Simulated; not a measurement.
# TaC/ZnO/TaC, plane by plane

A film of ZnO between TaC on both sides, with empty space beyond the electrodes. The atoms were relaxed with PBE.

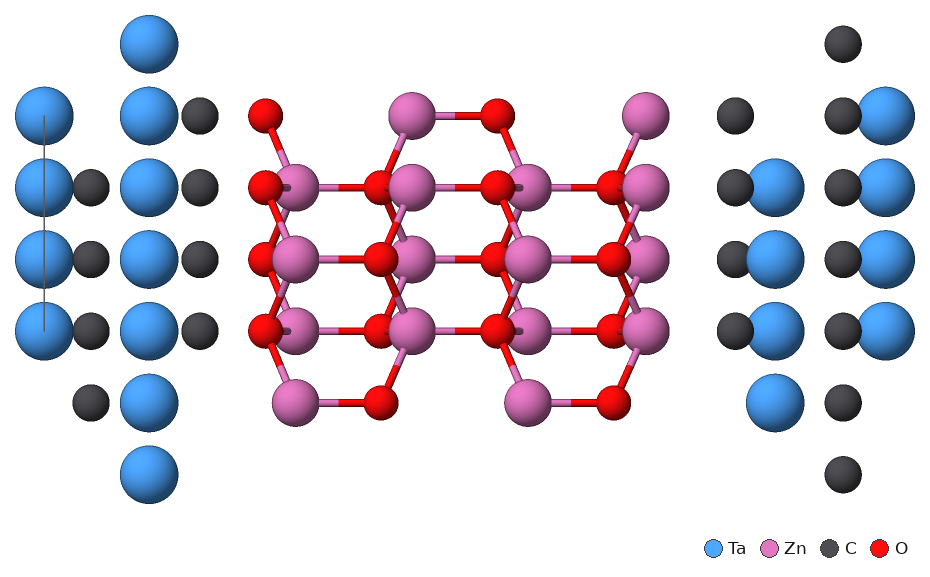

ZnO has the wurtzite structure here. Left to right the picture shows four planes of TaC, eight planes that each hold Zn or O, and four planes of TaC. From its first to its last plane the ZnO film measures 8.72 Å. Next to it the electrodes' nearest planes stand 1.50 Å away on the left and 2.05 Å on the right. To share one net in the plane, the materials are stretched (+) or compressed (−) along the interface: TaC by +3.9 %.

```
plane  atoms  distance to the next (Å)
    1   1 Ta                      1.07
    2    1 C                      1.33
    3   1 Ta                      1.17
    4    1 C                      1.50
    5    1 O                      0.69
    6   1 Zn                      1.96
    7    1 O                      0.71
    8   1 Zn                      1.96
    9    1 O                      0.70
   10   1 Zn                      1.96
   11    1 O                      0.74
   12   1 Zn                      2.05
   13    1 C                      0.91
   14   1 Ta                      1.56
   15    1 C                      0.97
   16   1 Ta
```

Cost of the run (relaxation of atoms, PBE, TaZnCO, 16 atoms, k-mesh 8×8×1, cutoff 420 eV): 46 s of wall time on 4 threads of Arm Neoverse V1, shared host.
